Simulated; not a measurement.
**Run report: Cs$_{8}$NbPb$_{7}$Br$_{24}$, single-point calculation (part 1 of 2)**

Cs$_{8}$NbPb$_{7}$Br$_{24}$ (defect cell, 40 atoms in the cell), computed with DFT, r2SCAN, PAW, plane waves.

Figures and captions count atoms from 1; the log counts them from 0 in places.

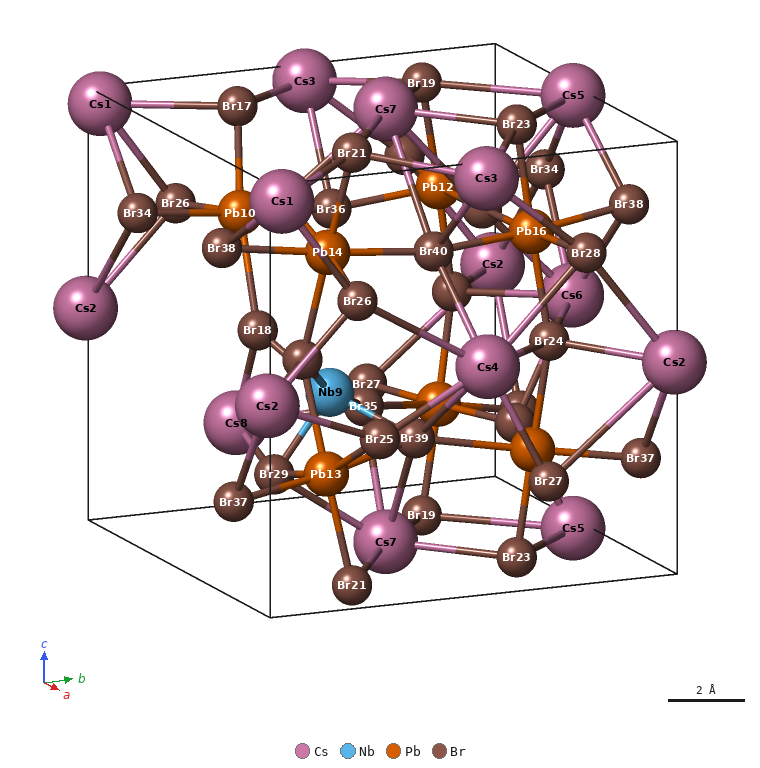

Fig. 1: The input geometry (ball-and-stick view of the cell of the calculation, seen at an oblique angle; atoms are numbered from 1 in the order of the input). An atom can appear more than once, as a periodic image.

**Results in brief**

| quantity | value |
| --- | --- |
| outcome | converged |
| electrons treated | 351 |
| free energy | −200582.7992 eV |
| Fermi energy | 4.907 eV |
| net moment of the cell | 3.00 μB |
| largest force (length of the vector) | 0.388 eV/Å |
| hardware | 4 threads of AMD EPYC, 45 GiB of memory available, shared host |
| wall time | 3.3 min (CPU time 13 min) |
| peak memory | 7 GiB |

**Notes**

Warnings of the run: the state was not tested for a lower one. Spin–orbit coupling is left out, which matters for Pb. The k-point mesh is coarse for a cell of this size, so the results may not be converged.

**The input**
```yaml
crystal:
  lattice:
    - [11.763330, 0.000000, 0.000000]
    - [0.000000, 11.763330, 0.000000]
    - [0.000000, 0.000000, 11.763330]
  atoms:
    - { symbol: Cs, position: [0.997141, 0.030355, 0.958420] }
    - { symbol: Cs, position: [0.997833, 0.994371, 0.489788] }
    - { symbol: Cs, position: [0.997709, 0.532620, 0.960798] }
    - { symbol: Cs, position: [0.971565, 0.547480, 0.518570] }
    - { symbol: Cs, position: [0.474759, 0.978847, 0.989718] }
    - { symbol: Cs, position: [0.494586, 0.966997, 0.533676] }
    - { symbol: Cs, position: [0.520208, 0.498391, 0.017064] }
    - { symbol: Cs, position: [0.224876, 0.262312, 0.249178], spin: 0.125 }
    - { symbol: Nb, position: [0.534410, 0.354732, 0.379929], spin: 0.125 }
    - { symbol: Pb, position: [0.250801, 0.261030, 0.740917] }
    - { symbol: Pb, position: [0.255715, 0.745498, 0.250487] }
    - { symbol: Pb, position: [0.245714, 0.750318, 0.750130] }
    - { symbol: Pb, position: [0.765754, 0.242959, 0.254809] }
    - { symbol: Pb, position: [0.742050, 0.256613, 0.760124] }
    - { symbol: Pb, position: [0.749401, 0.756523, 0.255891] }
    - { symbol: Pb, position: [0.742543, 0.757530, 0.758111] }
    - { symbol: Br, position: [0.182359, 0.285047, 0.968660], spin: 0.125 }
    - { symbol: Br, position: [0.373826, 0.249305, 0.497562], spin: 0.125 }
    - { symbol: Br, position: [0.269025, 0.699480, 0.001145] }
    - { symbol: Br, position: [0.229872, 0.790947, 0.500540] }
    - { symbol: Br, position: [0.804705, 0.288667, 0.001565] }
    - { symbol: Br, position: [0.677204, 0.223647, 0.501037] }
    - { symbol: Br, position: [0.738454, 0.722855, 0.007853] }
    - { symbol: Br, position: [0.763279, 0.791677, 0.506904] }
    - { symbol: Br, position: [0.971323, 0.282572, 0.377845], spin: 0.125 }
    - { symbol: Br, position: [0.988047, 0.220177, 0.707100] }
    - { symbol: Br, position: [0.000676, 0.684528, 0.246242] }
    - { symbol: Br, position: [0.994645, 0.779584, 0.763673] }
    - { symbol: Br, position: [0.511414, 0.228667, 0.197920], spin: 0.125 }
    - { symbol: Br, position: [0.490553, 0.261286, 0.825077] }
    - { symbol: Br, position: [0.503125, 0.824408, 0.255318] }
    - { symbol: Br, position: [0.494998, 0.746387, 0.756495] }
    - { symbol: Br, position: [0.197019, 0.971441, 0.199801], spin: 0.125 }
    - { symbol: Br, position: [0.259214, 0.005482, 0.767335] }
    - { symbol: Br, position: [0.387042, 0.503974, 0.299697], spin: 0.125 }
    - { symbol: Br, position: [0.202671, 0.506901, 0.714194] }
    - { symbol: Br, position: [0.817339, 0.992284, 0.227594] }
    - { symbol: Br, position: [0.720316, 0.006828, 0.790629] }
    - { symbol: Br, position: [0.700263, 0.489764, 0.297818] }
    - { symbol: Br, position: [0.764477, 0.506922, 0.742173] }
  symmetry: { detect: false }
kpoints:
  mp_grid: { grid: [1, 1, 1], shift: [0.25, 0.25, 0.25] }
hamiltonian:
  xc: r2scan
magnetization:
  spin_polarized: true
scf:
  occupations: { method: fermi_dirac, width: 0.01 }
output:
  forces: true
  eigenvalues: true
  populations: true
  eigenstates: { kpoints: [[0.25, 0.25, 0.25]], e_range: [-6.0, 6.0], localisation: true }
```

Command:
```bash
dft run in.yaml --threads 4 --pin off --max-ram 42750MiB --runs-dir r --events-out ev --progress --plain
```

**What the program printed**
```
Pseudopotentials: kind: paw
Functional definition: r2SCAN
  parameter k0 = 0.174
  parameter k1 = 0.065
  parameter a1 = 4.9479
  exchange = r2scan_x(k0 = k0, k1 = k1, a1 = a1)
  correlation = r2scan_c
Crystal: 40 atoms, lattice volume = 1627.762 Å³
Basis set: ecut = 500 eV, 41347 PW (Γ), exchange–correlation on 360×360×360 points (64 copies of the dense FFT grid, shifted against one another)
Bands: 216, of which v1, the nominal top of the filled ones, is band 176 counted from 1 (175 counted from 0)
Symmetry: 1 space group operations
k-points: 1
Non-local potential: Cs, projectors of the file, l = 0: 3, l = 1: 2, l = 2: 2, l = 3: 2
Non-local potential: Nb, projectors of the file, l = 0: 3, l = 1: 2, l = 2: 2, l = 3: 1
Non-local potential: Pb, projectors of the file, l = 0: 2, l = 1: 2, l = 2: 2, l = 3: 2
Non-local potential: Br, projectors of the file, l = 0: 2, l = 1: 2, l = 2: 2
PAW form: soft (Blöchl's): semilocal exchange-correlation on the pseudo side does not see the compensation charge
PAW frozen core: Cs, regenerated for the run's functional (the file was generated under x = pbe(κ = 0.804, μ = 0.2195149727645171), c = pbe(β = 0.06672455060314922))
PAW frozen core: Nb, regenerated for the run's functional (the file was generated under x = pbe(κ = 0.804, μ = 0.2195149727645171), c = pbe(β = 0.06672455060314922))
PAW frozen core: Pb, regenerated for the run's functional (the file was generated under x = pbe(κ = 0.804, μ = 0.2195149727645171), c = pbe(β = 0.06672455060314922))
PAW frozen core: Br, regenerated for the run's functional (the file was generated under x = pbe(κ = 0.804, μ = 0.2195149727645171), c = pbe(β = 0.06672455060314922))
PAW one-centre angular grid: Cs, 302 points (default); XC on 160 Gauss nodes
PAW one-centre angular grid: Nb, 590 points (default); XC on 160 Gauss nodes
PAW one-centre angular grid: Pb, 590 points (default); XC on 160 Gauss nodes
PAW one-centre angular grid: Br, 302 points (default); XC on 160 Gauss nodes
Initial density: superposition of atomic densities (chi_scale 0.1, normalization cell, long waves kept (reshape's long-wave potential 0.27 eV rms))
Starting moments: Σ|m| = 1 μB on 8 of 40 sites
Initial wavefunctions: pseudopotential atomic-orbital guess
Functional: x = r2scan, c = r2scan; τ floored in thin density (d = 2e-4 eV/Å³)
SCF iter   1: F=—  HF=-200592.197572 eV  |F-HF|=—  |Δ(HF+E_count)|=         —  Δρ=1.38e-2 (↑1.38e-2 ↓1.12e-2)  dr2=3.60e1  dr2_τ=9.96e-2  dr2_m=4.22e-1  M=1.014 μB ∫|m|=1.501 μB  β_m=1.00  ethr=3.10e-3  ⟨swp⟩=8.0  Hψ=1952  notcnv=0  defer=40
Mixer restart at iter 1: flushing history
preconditioner: auto → Resta (q_TF=auto, 2.113 Å⁻¹)  ε∞=3.4  [insulator: Δε(μ)=0.026 eV  Ē_g=8.530 eV  σ=0.010 eV  W_gap=0.58  n_scr=250 (ndim 8)  ℏωp=13.3 eV  f_vac=0.048  D(μ)=34.41/eV (n_scr^D=202)  ε∞_Penn≈3.4]
spin=Collinear: Resta preconditioning applied to the charge; magnetization (m = ρ↑ − ρ↓) channel mixes plain (no charge-response kernel on spin).
SCF iter   2: F=—  HF=-200587.216229 eV  |F-HF|=—  |Δ(HF+E_count)|=    4.98e0  Δρ=7.96e-3 (↑7.79e-3 ↓7.96e-3)  dr2=1.71e1  dr2_τ=2.16e-2  dr2_m=5.25e-2  M=1.000 μB ∫|m|=1.895 μB  β_m=1.00  ethr=3.10e-3  ⟨swp⟩=3.0  Hψ=867  notcnv=0  defer=71  κ⁻¹=1.0e0(r=1)
SCF iter   3: F=—  HF=-200582.651932 eV  |F-HF|=—  |Δ(HF+E_count)|=    4.56e0  Δρ=4.13e-3 (↑4.04e-3 ↓4.13e-3)  dr2=2.91e0  dr2_τ=1.41e-2  dr2_m=8.11e-2  M=1.000 μB ∫|m|=2.100 μB  β_m=1.00  ethr=3.10e-3  ⟨swp⟩=3.5  Hψ=843  notcnv=0  defer=69  κ⁻¹=4.1e-2(r=2)
SCF iter   4: F=—  HF=-200582.254271 eV  |F-HF|=—  |Δ(HF+E_count)|=   3.98e-1  Δρ=2.17e-3 (↑2.17e-3 ↓2.11e-3)  dr2=7.67e-1  dr2_τ=2.65e-3  dr2_m=4.62e-3  M=1.000 μB ∫|m|=2.015 μB  β_m=1.00  ethr=8.28e-4  ⟨swp⟩=4.0  Hψ=881  notcnv=0  defer=67  κ⁻¹=2.4e-2(r=3)
SCF iter   5: F=—  HF=-200582.097410 eV  |F-HF|=—  |Δ(HF+E_count)|=   1.57e-1  Δρ=1.45e-3 (↑1.41e-3 ↓1.45e-3)  dr2=1.54e-1  dr2_τ=1.39e-3  dr2_m=9.83e-3  M=1.000 μB ∫|m|=1.989 μB  β_m=1.00  ethr=2.19e-4  ⟨swp⟩=3.5  Hψ=815  notcnv=0  defer=67  κ⁻¹=4.8e-3(r=4)
SCF iter   6: F=—  HF=-200583.858899 eV  |F-HF|=—  |Δ(HF+E_count)|=         —  Δρ=9.06e-3 (↑8.84e-3 ↓9.06e-3)  dr2=5.47e-2  dr2_τ=1.08e-1  dr2_m=1.18e0  M=3.000 μB ∫|m|=3.085 μB  β_m=1.00  ethr=4.40e-5  ⟨swp⟩=3.5  Hψ=878  notcnv=0  defer=67  κ⁻¹=4.8e-3(r=4)
SCF iter   7: F=—  HF=-200582.745978 eV  |F-HF|=—  |Δ(HF+E_count)|=    1.11e0  Δρ=1.63e-3 (↑1.63e-3 ↓1.43e-3)  dr2=8.48e-2  dr2_τ=2.93e-3  dr2_m=2.62e-2  M=3.000 μB ∫|m|=3.200 μB  β_m=1.00  ethr=1.42e-5  ⟨swp⟩=8.0  Hψ=1548  notcnv=0  defer=67  κ⁻¹=4.8e-3(r=4)
SCF iter   8: F=—  HF=-200582.798254 eV  |F-HF|=—  |Δ(HF+E_count)|=   5.23e-2  Δρ=6.07e-4 (↑5.64e-4 ↓6.07e-4)  dr2=2.72e-2  dr2_τ=1.31e-4  dr2_m=1.19e-3  M=3.000 μB ∫|m|=3.218 μB  β_m=1.00  ethr=1.42e-5  ⟨swp⟩=8.0  Hψ=874  notcnv=0  defer=66  κ⁻¹=7.3e-4(r=5)
SCF iter   9: F=—  HF=-200582.797958 eV  |F-HF|=—  |Δ(HF+E_count)|=   2.96e-4  Δρ=3.35e-4 (↑2.80e-4 ↓3.35e-4)  dr2=6.22e-3  dr2_τ=9.31e-5  dr2_m=1.39e-4  M=3.000 μB ∫|m|=3.224 μB  β_m=1.00  ethr=7.74e-6  ⟨swp⟩=5.5  Hψ=819  notcnv=0  defer=66  κ⁻¹=2.4e-4(r=6)
SCF iter  10: F=—  HF=-200582.798413 eV  |F-HF|=—  |Δ(HF+E_count)|=   4.55e-4  Δρ=1.56e-4 (↑1.37e-4 ↓1.56e-4)  dr2=1.27e-3  dr2_τ=1.45e-5  dr2_m=1.48e-5  M=3.000 μB ∫|m|=3.221 μB  β_m=1.00  ethr=1.77e-6  ⟨swp⟩=4.5  Hψ=838  notcnv=0  defer=65  κ⁻¹=1.8e-5(r=7)
SCF iter  11: F=—  HF=-200582.798916 eV  |F-HF|=—  |Δ(HF+E_count)|=   5.03e-4  Δρ=5.97e-5 (↑5.97e-5 ↓5.70e-5)  dr2=2.27e-4  dr2_τ=2.70e-6  dr2_m=6.76e-6  M=3.000 μB ∫|m|=3.219 μB  β_m=1.00  ethr=3.61e-7  ⟨swp⟩=2.0  Hψ=792  notcnv=0  defer=65  κ⁻¹=3.8e-6(r=8)
SCF iter  12: F=—  HF=-200582.799133 eV  |F-HF|=—  |Δ(HF+E_count)|=   2.17e-4  Δρ=2.79e-5 (↑1.99e-5 ↓2.79e-5)  dr2=4.40e-5  dr2_τ=4.05e-7  dr2_m=1.13e-6  M=3.000 μB ∫|m|=3.218 μB  β_m=1.00  ethr=6.46e-8  ⟨swp⟩=2.0  Hψ=782  notcnv=0  defer=65  κ⁻¹=2.2e-6(r=8)
SCF iter  13: F=—  HF=-200582.799173 eV  |F-HF|=—  |Δ(HF+E_count)|=   4.03e-5  Δρ=1.48e-5 (↑1.48e-5 ↓1.42e-5)  dr2=1.91e-5  dr2_τ=1.19e-7  dr2_m=1.28e-7  M=3.000 μB ∫|m|=3.219 μB  β_m=1.00  ethr=1.25e-8  ⟨swp⟩=2.0  Hψ=739  notcnv=0  defer=65  κ⁻¹=2.6e-6(r=8)
SCF iter  14: F=—  HF=-200582.799201 eV  |F-HF|=—  |Δ(HF+E_count)|=   2.77e-5  Δρ=6.86e-6 (↑5.14e-6 ↓6.86e-6)  dr2=3.53e-6  dr2_τ=3.66e-8  dr2_m=1.23e-7  M=3.000 μB ∫|m|=3.219 μB  β_m=1.00  ethr=5.43e-9  ⟨swp⟩=2.0  Hψ=782  notcnv=0  defer=65  κ⁻¹=2.2e-6(r=8)
SCF iter  15: F=—  HF=-200582.799206 eV  |F-HF|=—  |Δ(HF+E_count)|=   5.14e-6  Δρ=3.74e-6 (↑3.74e-6 ↓3.72e-6)  dr2=1.22e-6  dr2_τ=1.12e-8  dr2_m=1.73e-8  M=3.000 μB ∫|m|=3.219 μB  β_m=1.00  ethr=1.01e-9  ⟨swp⟩=2.0  Hψ=782  notcnv=0  defer=65  κ⁻¹=3.8e-6(r=8)
SCF iter  16: F=—  HF=-200582.799208 eV  |F-HF|=—  |Δ(HF+E_count)|=   1.91e-6  Δρ=1.96e-6 (↑1.96e-6 ↓1.94e-6)  dr2=2.73e-7  dr2_τ=2.92e-9  dr2_m=3.98e-9  M=3.000 μB ∫|m|=3.219 μB  β_m=1.00  ethr=3.48e-10  ⟨swp⟩=2.0  Hψ=783  notcnv=0  defer=65  κ⁻¹=5.4e-6(r=8)
SCF iter  17: F=—  HF=-200582.799208 eV  |F-HF|=—  |Δ(HF+E_count)|=   4.05e-7  Δρ=1.23e-6 (↑1.06e-6 ↓1.23e-6)  dr2=1.05e-7  dr2_τ=1.00e-9  dr2_m=1.61e-9  M=3.000 μB ∫|m|=3.219 μB  β_m=1.00  ethr=7.78e-11  ⟨swp⟩=2.0  Hψ=782  notcnv=0  defer=65  κ⁻¹=5.5e-6(r=8)
SCF iter  18: F=-200582.799208 eV  HF=-200582.799208 eV  |F-HF|=2.60e-8  |Δ(HF+E_count)|=   2.04e-7  Δρ=5.11e-7 (↑5.11e-7 ↓4.90e-7)  dr2=1.69e-8  dr2_τ=1.92e-10  dr2_m=5.15e-10  M=3.000 μB ∫|m|=3.219 μB  ethr=2.85e-11  ⟨swp⟩=17.5  Hψ=2939  notcnv=0
SCF 1 converged in 18 iterations: F = -200582.799208 eV  dr2 = 1.69e-8
  greatest PAW one-centre occupation: 1.000 electrons in one spin orbital (limit 2), on the Nb atom at site 8 (counted from 0), in its partial waves of l = 0
```

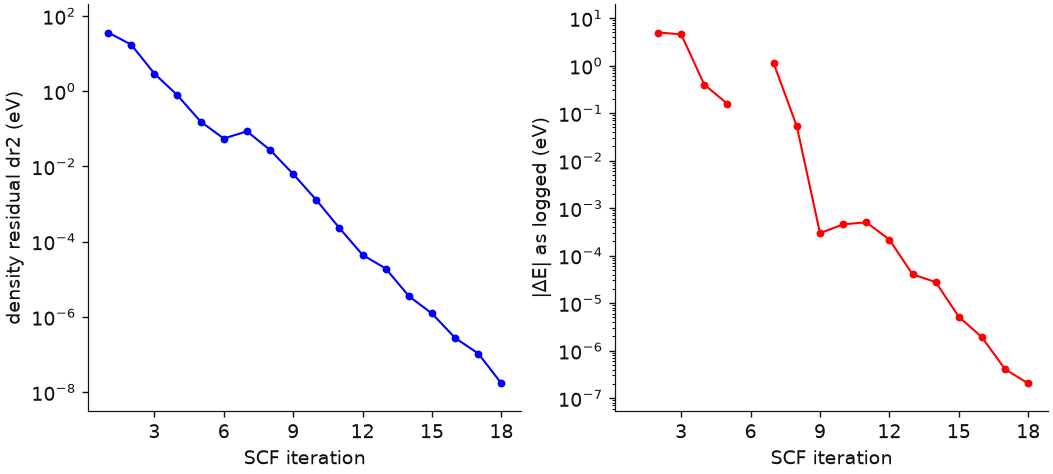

Fig. 2: Convergence of the self-consistent field: density residual dr2 and size of the energy change against the SCF iteration. The residual falls almost steadily, with no more than small rises.

```
this state was not tested for a lower state beside it, because the mixer in use, unlike msr1, does not test its closes by its own steps (another_mixer; see scf.mixing.algorithm and scf.lower_state_search)
NSCF: frozen V_eff on 1 k-points
SCF converged after 18 iterations
Magnetization: 3.0000 μB (177.0000 up, 174.0000 down)
Absolute magnetization: 3.2179 μB (∫|ρ↑−ρ↓|, with the PAW one-centre terms)
Spin contamination: 0.0142 ħ² per cell (⟨S²⟩ above its minimum at these occupations)
Per-site moments (μB) at R_I (Å): [(2.3647868723991678e-5, 1.528896881650482), (0.00010595902529868118, 1.4982682991778797), (8.080329167087906e-5, 1.4991386433821017), (0.00025900577390044636, 1.455548979190979), (1.8152476950682047e-6, 1.497170726398687), (0.0013746386650420686, 1.5001998514085342), (0.00109245392255265, 1.4873709173321246), (0.0024096418416046585, 1.3811369603325205), (1.812763
Free energy (F): -200582.799208 eV
Harris-Foulkes:  -200582.799208 eV  (|F-HF|=2.60e-8)
```
